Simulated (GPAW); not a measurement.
# 1T-SbSBr monolayer in an electric field

Aim: the dipole that a field along the normal induces in 1T-SbSBr monolayer.

Program: GPAW 26.7.0. Level of theory: GPAW, PAW setups; layer in a repeated cell with vacuum, relaxation of atoms and in-plane cell, in the first sound run; inputs show where later runs differ. Results are calculated unless marked as measured.

### 1. Set-up

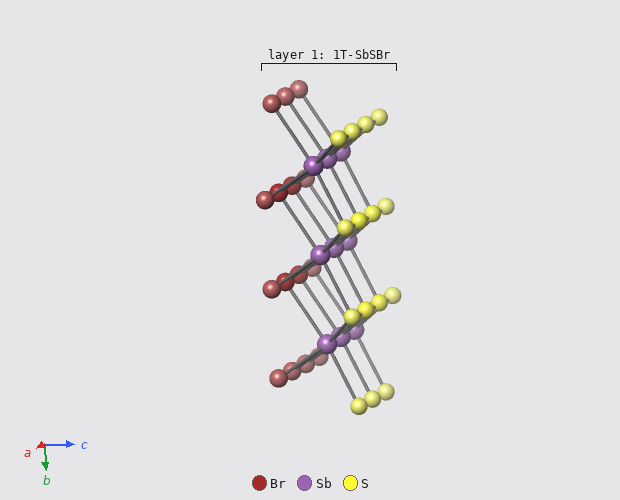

Start, viewed from the side, with the c axis across the page; bromine red, antimony purple, sulfur yellow. 2×2×1 cells are drawn. Some periodic images of atoms are drawn too.

The cell holds 3 atoms: 1 Br, 1 Sb and 1 S. Cell: a = 4.056 Å, b = 4.056 Å, c = 16.802 Å, α = 90.0°, β = 90.0°, γ = 120.0°. Vacuum lies along c.

### 2. Relaxation

The atoms are relaxed first, since the surface dipole, and with it the work function, follows the positions of the outer layers.

File run.py:

```python
import json
import numpy as np
from ase import Atoms
from ase.filters import FrechetCellFilter
from ase.optimize import BFGS
from gpaw import GPAW, PW

slab = Atoms(
    ['Br', 'Sb', 'S'],
    positions=[
        [2.02813, 1.17094, 7.00000],
        [0.00000, 0.00000, 8.59131],
        [-0.00000, 2.34188, 9.80175]],
    cell=[[4.05625, 0.0, 0.0], [-2.02813, 3.51282, 0.0], [0.0, 0.0, 16.8018]],
    pbc=[True, True, True])

slab.calc = GPAW(mode=PW(600), xc='PBE', kpts={'size': (9, 9, 1), 'gamma': True},
                 occupations={'name': 'fermi-dirac', 'width': 0.05}, nbands='160%',
                 convergence={'density': 1e-05}, maxiter=200,
                 symmetry={'tolerance': 1e-3}, txt='slab.txt')
result = {}
# The in-plane cell is free; stress needs a cell that repeats along all three vectors
path = []
opt = BFGS(FrechetCellFilter(slab, mask=[1, 1, 0, 0, 0, 1]), maxstep=0.2)
opt.attach(lambda: path.append((slab.get_potential_energy(), slab.positions.tolist(), slab.get_forces().tolist())))
result['relaxed'] = bool(opt.run(fmax=0.02, steps=45))
result['path'] = path
result['cell'] = slab.cell.tolist()
print('in-plane lattice', slab.cell.cellpar().round(4)[[0, 1, 5]])
energy = slab.get_potential_energy()
fermi = slab.calc.get_fermi_level()
v = slab.calc.get_electrostatic_potential().mean((0, 1)) - fermi
n = slab.calc.get_pseudo_density().mean((0, 1))
L = slab.cell[2, 2]
z = np.arange(len(v)) * L / len(v)
low, high = slab.positions[:, 2].min(), slab.positions[:, 2].max()
below, above = np.interp([low - 4.8, high + 4.8], z, v)
slopes = [np.interp(x, z, np.gradient(v, z)) for x in (low - 4.8, high + 4.8)]
eps = np.array([[slab.calc.get_eigenvalues(k, s) for k in range(len(slab.calc.get_ibz_k_points()))]
                for s in range(slab.calc.get_number_of_spins())]) - fermi
top, bottom = eps[eps < 0].max(), eps[eps > 0].min()
dipole = slab.get_dipole_moment()[2]
print(f'energy {energy:.4f} eV, Fermi level {fermi:.4f} eV, dipole {dipole:.5f} e A')
print(f'potential 4.8 A off the faces, from the Fermi level: lower {below:.4f} eV, upper {above:.4f} eV')
print(f'slope of the potential there: lower {slopes[0]:.5f}, upper {slopes[1]:.5f} eV/A')
print(f'nearest levels on the mesh: {top:.4f} and {bottom:.4f} eV')
print('magnetic moment', round(slab.get_magnetic_moment(), 3))
result.update(energy=energy, fermi=fermi, dipole=dipole, below=below, above=above, slopes=slopes, edges=[top, bottom],
              z=z.tolist(), v=v.tolist(), n=n.tolist(), positions=slab.positions.tolist(),
              forces=slab.get_forces(apply_constraint=False).tolist(), moments=slab.get_magnetic_moments().tolist())
json.dump(result, open('result.json', 'w'))
```

Launch:

```console
$ OMP_NUM_THREADS=1 OPENBLAS_NUM_THREADS=1 python run.py
```

The log of the run:

```text
Step          Energy          fmax
BFGS:    0      -10.994134        1.687848
BFGS:    1      -11.067005        1.423510
BFGS:    2      -11.237705        0.370561
BFGS:    3      -11.247744        0.319986
BFGS:    4      -11.257672        0.391054
BFGS:    5      -11.274949        0.426294
BFGS:    6      -11.296684        0.358479
BFGS:    7      -11.312068        0.190484
BFGS:    8      -11.317528        0.083594
BFGS:    9      -11.317976        0.054427
BFGS:   10      -11.318060        0.037406
BFGS:   11      -11.318118        0.008401
in-plane lattice [  3.9871   3.9871 120.    ]
energy -11.3181 eV, Fermi level -1.8794 eV, dipole 0.01174 e A
potential 4.8 A off the faces, from the Fermi level: lower 5.4844 eV, upper 5.4484 eV
slope of the potential there: lower 0.00924, upper 0.00929 eV/A
nearest levels on the mesh: -0.7296 and 0.6299 eV
magnetic moment 0.0
```

Run time: 14 min. Hardware: 1 thread of Arm Neoverse N1, shared host; peak memory 0.44 GiB.

This step gave:

```
dipole along the normal                    : 0.01174 e·Å
levels nearest the Fermi level on the mesh : -0.7296, 0.6299 eV from the Fermi level
```

The electrostatic potential energy of an electron (without an applied field's), less the Fermi level, planar mean by z:

```csv
z (Å),"electrostatic potential energy of an electron (without an applied field's), less the Fermi level, planar mean (eV)"
0,5.47
2,5.49
4,5.50
6,1.46
8,-4.13
10,-11.4
12,5.35
14,5.44
16,5.46
```

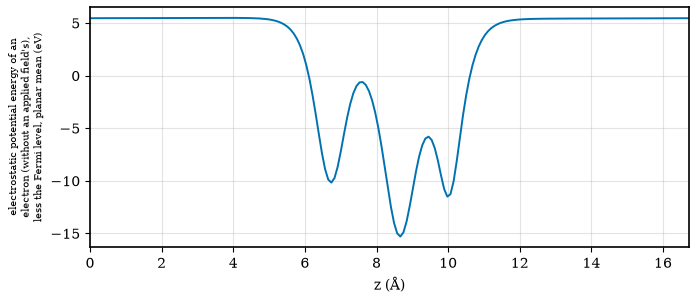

Electrostatic potential energy of an electron (without an applied field's), less the Fermi level, planar mean against z.

The pseudo valence density, planar mean by z:

```csv
z (Å),"pseudo valence density, planar mean (e/Å³)"
3,1.7e-5
4,3.9e-4
5,0.00983
6,0.190
7,0.312
8,0.285
9,0.685
10,0.280
11,0.0868
12,0.00412
13,1.9e-4
14,9.1e-6
```

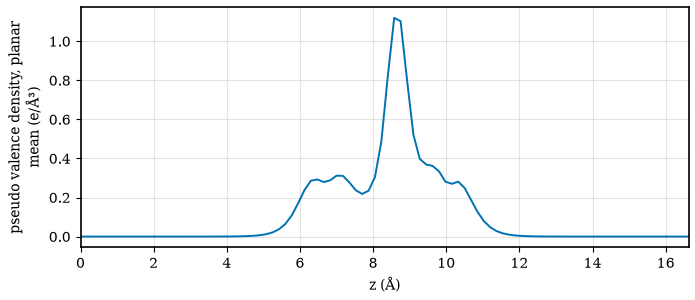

Pseudo valence density, planar mean, plotted against z.

The relaxation lowered the energy of the cell by 0.324 eV (energies extrapolated to zero smearing; the optimiser's log prints free energies). The largest force left on a free atom is 0.0084 eV/Å.

### 3. The slab's potential

The work function is the vacuum plateau of the electrostatic potential less the Fermi level; a dipole layer lets the two faces have plateaus of their own.

This step: GPAW, PAW setups; slab in vacuum (GPAW 26.7.0).

The cell differs from the one that the last finished run ended in (c 16.802 → 17.312 Å).

Changes to run.py since step 2:

```diff
@@ -3,4 +3,2 @@
 from ase import Atoms
-from ase.filters import FrechetCellFilter
-from ase.optimize import BFGS
 from gpaw import GPAW, PW
@@ -10,21 +8,14 @@
     positions=[
-        [2.02813, 1.17094, 7.00000],
-        [0.00000, 0.00000, 8.59131],
-        [-0.00000, 2.34188, 9.80175]],
-    cell=[[4.05625, 0.0, 0.0], [-2.02813, 3.51282, 0.0], [0.0, 0.0, 16.8018]],
-    pbc=[True, True, True])
+        [1.99355, 1.15097, 7.00000],
+        [-0.00000, 0.00000, 8.93299],
+        [-0.00000, 2.30195, 10.31242]],
+    cell=[[3.98708, -0.0, 0.0], [-1.99355, 3.45292, 0.0], [0.0, 0.0, 17.3124]],
+    pbc=[True, True, False])
 
-slab.calc = GPAW(mode=PW(600), xc='PBE', kpts={'size': (9, 9, 1), 'gamma': True},
+slab.calc = GPAW(mode=PW(400), xc='PBE', kpts={'size': (9, 9, 1), 'gamma': True},
                  occupations={'name': 'fermi-dirac', 'width': 0.05}, nbands='160%',
                  convergence={'density': 1e-05}, maxiter=200,
+                 poissonsolver={'dipolelayer': 'xy'},
                  symmetry={'tolerance': 1e-3}, txt='slab.txt')
 result = {}
-# The in-plane cell is free; stress needs a cell that repeats along all three vectors
-path = []
-opt = BFGS(FrechetCellFilter(slab, mask=[1, 1, 0, 0, 0, 1]), maxstep=0.2)
-opt.attach(lambda: path.append((slab.get_potential_energy(), slab.positions.tolist(), slab.get_forces().tolist())))
-result['relaxed'] = bool(opt.run(fmax=0.02, steps=45))
-result['path'] = path
-result['cell'] = slab.cell.tolist()
-print('in-plane lattice', slab.cell.cellpar().round(4)[[0, 1, 5]])
 energy = slab.get_potential_energy()
```

The log of the run:

```text
energy -11.1773 eV, Fermi level -1.9851 eV, dipole 0.00800 e A
potential 4.8 A off the faces, from the Fermi level: lower 5.5207 eV, upper 5.4134 eV
slope of the potential there: lower -0.00003, upper 0.00005 eV/A
nearest levels on the mesh: -0.7308 and 0.6312 eV
magnetic moment 0.0
```

Run time: 34 s. Hardware: 1 thread; peak memory 0.2 GiB.

Numbers from this step:

| Quantity | Value |
| --- | --- |
| dipole along the normal | 0.008000 e·Å |
| levels nearest the Fermi level on the mesh | -0.7308, 0.6312 eV from the Fermi level |
| upper work function | 5.413 eV |
| lower work function | 5.521 eV |
| upper ionisation energy | 6.144 eV |

Table of electrostatic potential energy of an electron (without an applied field's), less the Fermi level, planar mean by z:

```csv
z (Å),"electrostatic potential energy of an electron (without an applied field's), less the Fermi level, planar mean (eV)"
0,5.47
2,5.52
4,5.52
6,3.84
8,-0.978
10,-8.16
12,5.23
14,5.41
16,5.41
```

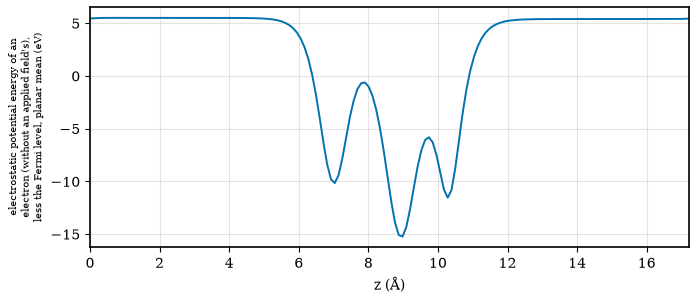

Electrostatic potential energy of an electron (without an applied field's), less the Fermi level, planar mean, plotted against z.

The pseudo valence density, planar mean by z:

```csv
z (Å),"pseudo valence density, planar mean (e/Å³)"
3,6.8e-6
4,1.6e-4
5,0.00388
6,0.0942
7,0.284
8,0.219
9,1.07
10,0.347
11,0.174
12,0.0102
13,4.5e-4
14,2.3e-5
```

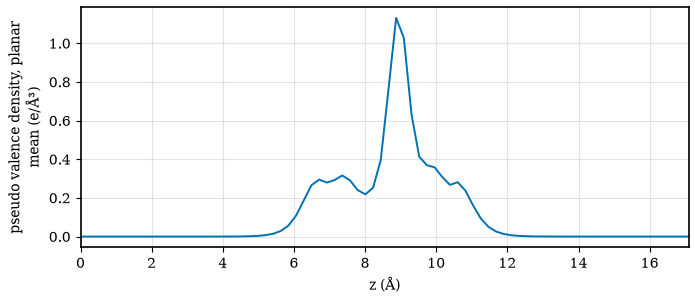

Pseudo valence density, planar mean, plotted against z.

The layer is gapped, so the Fermi level lies somewhere inside the gap, set by smearing and numerics, and these work functions are no property of the material; the band edges below the vacuum level are. The potential is flat to 5.4e-5 eV/Å where it is read, so the vacuum is wide enough.

### 4. In a field

A uniform field along the normal polarises the slab; the atoms stay fixed, so this is the electronic response alone.

Changes to run.py since step 3:

```diff
@@ -4,2 +4,3 @@
 from gpaw import GPAW, PW
+from gpaw.external import ConstantElectricField
 
@@ -18,2 +19,3 @@
                  poissonsolver={'dipolelayer': 'xy'},
+                 external=ConstantElectricField(-0.2, [0, 0, 1]),
                  symmetry={'tolerance': 1e-3}, txt='slab.txt')
```

The log of the run:

```text
energy -11.1833 eV, Fermi level -1.9889 eV, dipole -0.06873 e A
potential 4.8 A off the faces, from the Fermi level: lower 5.0203 eV, upper 5.9237 eV
slope of the potential there: lower -0.00005, upper 0.00011 eV/A
nearest levels on the mesh: -0.7371 and 0.6371 eV
magnetic moment 0.0
```

Wall time 94 s (1 thread); peak memory 0.29 GiB.

Numbers from this step:

| Item | Value |
| --- | --- |
| dipole along the normal | -0.06873 e·Å |
| levels nearest the Fermi level on the mesh | -0.7371, 0.6371 eV from the Fermi level |
| potential below the slab, the applied field's own ramp left out | 5.020 eV from the Fermi level |
| potential above the slab, the applied field's own ramp left out | 5.924 eV from the Fermi level |

Table of electrostatic potential energy of an electron (without an applied field's), less the Fermi level, planar mean by z:

```csv
z (Å),"electrostatic potential energy of an electron (without an applied field's), less the Fermi level, planar mean (eV)"
0,5.47
2,5.02
4,5.02
6,3.39
8,-1.10
10,-7.90
12,5.73
14,5.92
16,5.92
```

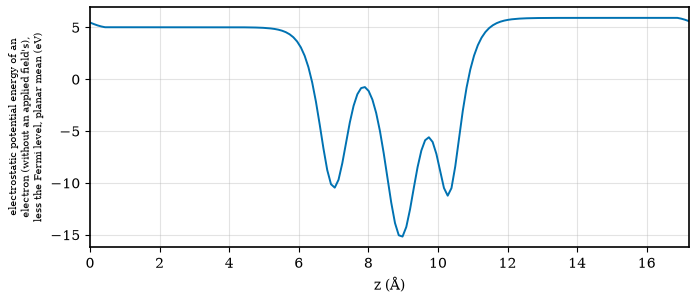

Electrostatic potential energy of an electron (without an applied field's), less the Fermi level, planar mean against z.

Force by atom:

```csv
atom,x (eV/Å),y (eV/Å),z (eV/Å),size
Br1,0.0000,0.0000,0.0324,0.0324
Sb2,0.0000,0.0000,-0.0617,0.0617
S3,0.0000,0.0000,0.0286,0.0286
```

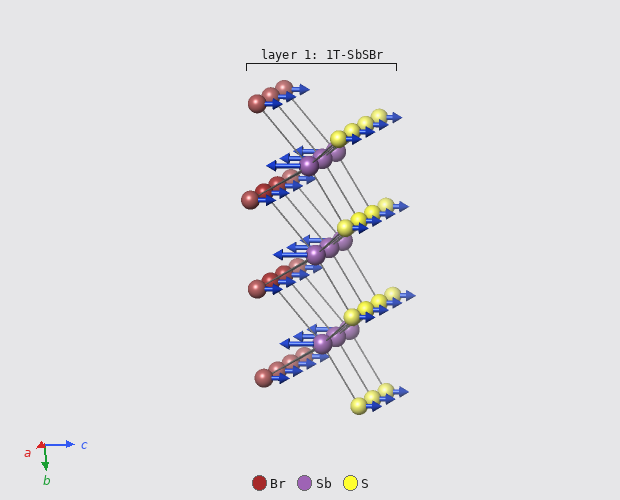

Force as arrows, the longest 0.0617 eV/Å. 2×2×1 cells are drawn. Some periodic images of atoms are drawn too.

The dipole is now -0.0687 e Å, against 0.0080 in the run without a field.

### 5. Field on

Changes to run.py since step 4:

```diff
@@ -19,3 +19,3 @@
                  poissonsolver={'dipolelayer': 'xy'},
-                 external=ConstantElectricField(-0.2, [0, 0, 1]),
+                 external=ConstantElectricField(-0.1, [0, 0, 1]),
                  symmetry={'tolerance': 1e-3}, txt='slab.txt')
```

The log of the run:

```text
energy -11.1784 eV, Fermi level -1.9867 eV, dipole -0.03027 e A
potential 4.8 A off the faces, from the Fermi level: lower 5.2701 eV, upper 5.6679 eV
slope of the potential there: lower -0.00006, upper 0.00009 eV/A
nearest levels on the mesh: -0.7340 and 0.6341 eV
magnetic moment 0.0
```

It took 94 s on 1 thread; peak memory 0.29 GiB.

Numbers from this step:

| Item | Value |
| --- | --- |
| dipole along the normal | -0.03027 e·Å |
| levels nearest the Fermi level on the mesh | -0.7340, 0.6341 eV from the Fermi level |
| potential below the slab, the applied field's own ramp left out | 5.270 eV from the Fermi level |
| potential above the slab, the applied field's own ramp left out | 5.668 eV from the Fermi level |

Table of electrostatic potential energy of an electron (without an applied field's), less the Fermi level, planar mean by z:

```csv
z (Å),"electrostatic potential energy of an electron (without an applied field's), less the Fermi level, planar mean (eV)"
0,5.47
2,5.27
4,5.27
6,3.61
8,-1.04
10,-8.03
12,5.48
14,5.67
16,5.67
```

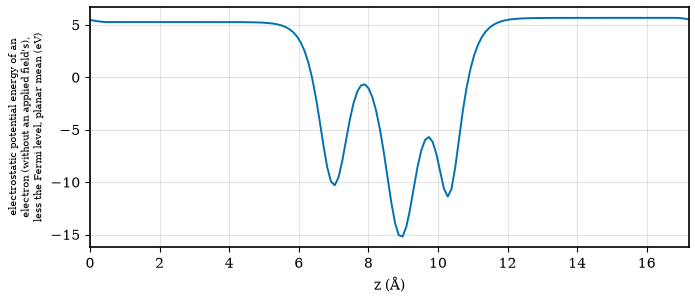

Electrostatic potential energy of an electron (without an applied field's), less the Fermi level, planar mean, plotted against z.

The dipole is now -0.0303 e Å, against 0.0080 in the run without a field.

### 6. Field on

Changes to run.py since step 5:

```diff
@@ -19,3 +19,3 @@
                  poissonsolver={'dipolelayer': 'xy'},
-                 external=ConstantElectricField(-0.1, [0, 0, 1]),
+                 external=ConstantElectricField(-0.05, [0, 0, 1]),
                  symmetry={'tolerance': 1e-3}, txt='slab.txt')
```

The log of the run:

```text
energy -11.1774 eV, Fermi level -1.9858 eV, dipole -0.01105 e A
potential 4.8 A off the faces, from the Fermi level: lower 5.3953 eV, upper 5.5406 eV
slope of the potential there: lower -0.00006, upper 0.00009 eV/A
nearest levels on the mesh: -0.7325 and 0.6326 eV
magnetic moment 0.0
```

Elapsed: 93 s, on 1 thread; peak memory 0.29 GiB.

Table of electrostatic potential energy of an electron (without an applied field's), less the Fermi level, planar mean by z:

```csv
z (Å),"electrostatic potential energy of an electron (without an applied field's), less the Fermi level, planar mean (eV)"
0,5.47
1,5.40
2,5.40
3,5.40
4,5.39
5,5.33
6,3.73
7,-10.1
8,-1.01
9,-15.0
10,-8.10
11,1.51
12,5.35
13,5.53
14,5.54
15,5.54
16,5.54
17,5.53
```

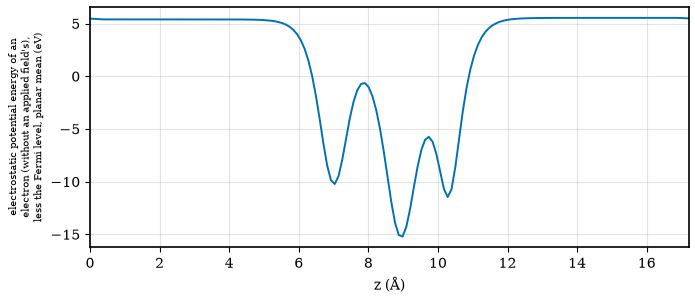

Electrostatic potential energy of an electron (without an applied field's), less the Fermi level, planar mean against z.

### 7. In a field

Changes to run.py since step 6:

```diff
@@ -19,3 +19,3 @@
                  poissonsolver={'dipolelayer': 'xy'},
-                 external=ConstantElectricField(-0.05, [0, 0, 1]),
+                 external=ConstantElectricField(0.05, [0, 0, 1]),
                  symmetry={'tolerance': 1e-3}, txt='slab.txt')
```

The log of the run:

```text
energy -11.1782 eV, Fermi level -1.9846 eV, dipole 0.02737 e A
potential 4.8 A off the faces, from the Fermi level: lower 5.6466 eV, upper 5.2868 eV
slope of the potential there: lower -0.00007, upper 0.00008 eV/A
nearest levels on the mesh: -0.7293 and 0.6296 eV
magnetic moment 0.0
```

Run time: 94 s. Hardware: 1 thread; peak memory 0.29 GiB.

### 8. Field on

Changes to run.py since step 7:

```diff
@@ -19,3 +19,3 @@
                  poissonsolver={'dipolelayer': 'xy'},
-                 external=ConstantElectricField(0.05, [0, 0, 1]),
+                 external=ConstantElectricField(0.1, [0, 0, 1]),
                  symmetry={'tolerance': 1e-3}, txt='slab.txt')
```

The log of the run:

```text
energy -11.1800 eV, Fermi level -1.9843 eV, dipole 0.04658 e A
potential 4.8 A off the faces, from the Fermi level: lower 5.7726 eV, upper 5.1603 eV
slope of the potential there: lower -0.00007, upper 0.00007 eV/A
nearest levels on the mesh: -0.7277 and 0.6281 eV
magnetic moment 0.0
```

Wall time 93 s (1 thread); peak memory 0.29 GiB.

The dipole is now 0.0466 e Å, against 0.0080 in the run without a field.

### 9. Field on

Changes to run.py since step 8:

```diff
@@ -19,3 +19,3 @@
                  poissonsolver={'dipolelayer': 'xy'},
-                 external=ConstantElectricField(0.1, [0, 0, 1]),
+                 external=ConstantElectricField(0.2, [0, 0, 1]),
                  symmetry={'tolerance': 1e-3}, txt='slab.txt')
```

The log of the run:

```text
energy -11.1866 eV, Fermi level -1.9841 eV, dipole 0.08499 e A
potential 4.8 A off the faces, from the Fermi level: lower 6.0253 eV, upper 4.9082 eV
slope of the potential there: lower -0.00008, upper 0.00006 eV/A
nearest levels on the mesh: -0.7245 and 0.6249 eV
magnetic moment 0.0
```

Elapsed: 99 s, on 1 thread; peak memory 0.29 GiB.

Electrostatic potential energy of an electron (without an applied field's), less the Fermi level, planar mean against z:

```csv
z (Å),"electrostatic potential energy of an electron (without an applied field's), less the Fermi level, planar mean (eV)"
0,5.47
1,6.03
2,6.03
3,6.03
4,6.02
5,5.95
6,4.29
7,-9.73
8,-0.855
9,-15.1
10,-8.42
11,0.985
12,4.74
13,4.90
14,4.91
15,4.91
16,4.91
17,5.01
```

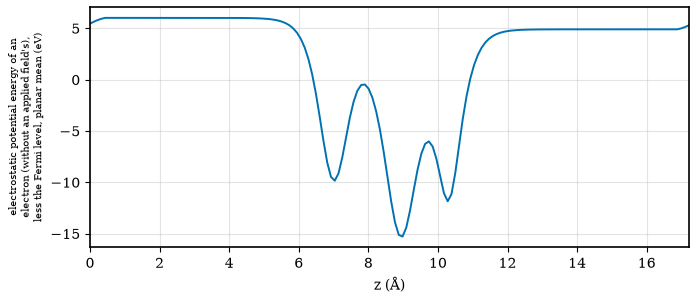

Electrostatic potential energy of an electron (without an applied field's), less the Fermi level, planar mean, plotted against z.

The dipole is now 0.0850 e Å, against 0.0080 in the run without a field.

[end of part 1 of 2]

[Logs are printed without paths, hosts, clocks, repeated set-up lines and the standing remarks that a program may print on its own settings, such as how far it seeks lower states.]

[Hosts, paths, dates, database ids (printed as entryN), source tags and the programs' standing remarks are cut or masked in the printed files.]
